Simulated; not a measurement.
# Layer-resolved density of states of Pb(210)

The density of states of Pb(210), projected onto the atoms of each layer (PBE-D3(BJ), 14 × 12 k-points in the plane). Symbols along the top name the layers, the dashed line is the Fermi level. The brightest or darkest 1 % of values share one colour.

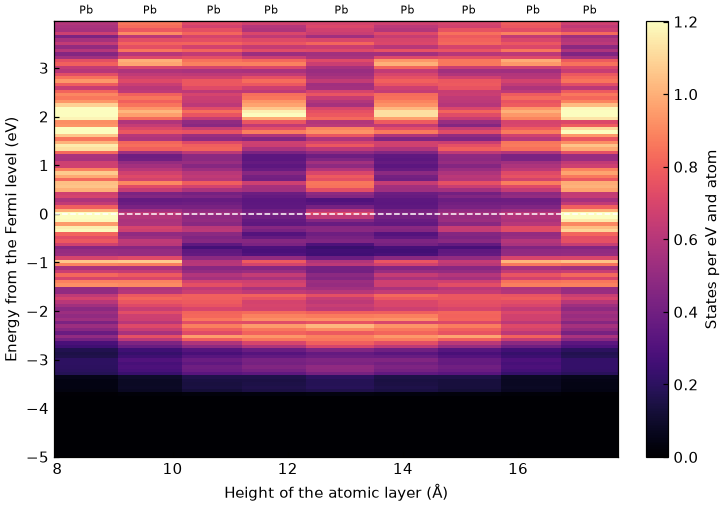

Within 1 eV of the Fermi level the lowest layer holds 0.87 states per eV and atom, the topmost 0.83 and the middle one 0.51. Of the filled states down to −5 eV, those at the surface spread less (root-mean-square width 0.90 eV) than those in the middle (0.95 eV), as atoms with fewer neighbours have narrower bands. Near the lower face the layers keep the bulk's spacing, near the upper one they are relaxed. Spin–orbit coupling is left out.

Values given without a source come from calculations.

The run (SCF and DOS, PBE-D3(BJ), Pb, 9 atoms, k-mesh 14×12×1, cutoff 420 eV) took 3.8 min on 4 threads of Arm Neoverse V1, shared host.
